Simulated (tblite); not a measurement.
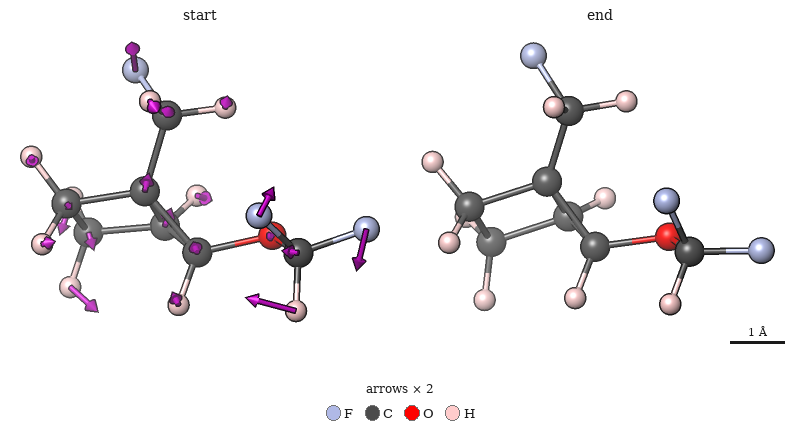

The structure of C7H9F3O before (left) and after (right) a relaxation, at one scale. The purple arrows give the displacements, magnified 2 times.

Style: ball-and-stick. Shown at a tilt.

The calculation used GFN2-xTB geometry optimisation, gas phase in tblite. 

Describe what moved and what it gained.

Answer. An H atom moves most after the best rigid fit: 0.50 Å. Largest moves by element: H 0.50 Å, F 0.47 Å, C 0.23 Å, O 0.09 Å. Near-neighbour distances that change, for instance: C–O 1.414 → 1.346 Å, C–C 1.482 → 1.522 Å, C–O 1.442 → 1.411 Å, C–C 1.501 → 1.527 Å. Bond angles that change, for instance: C–C–C 125.8° → 108.7°, C–C–H 113.2° → 126.5°, C–C–C 121.1° → 108.3°. The energy falls by 19.1 kcal/mol in 91 geometry steps. The run took 0.79 s on 2 threads of AMD EPYC 7B13, on a shared host.
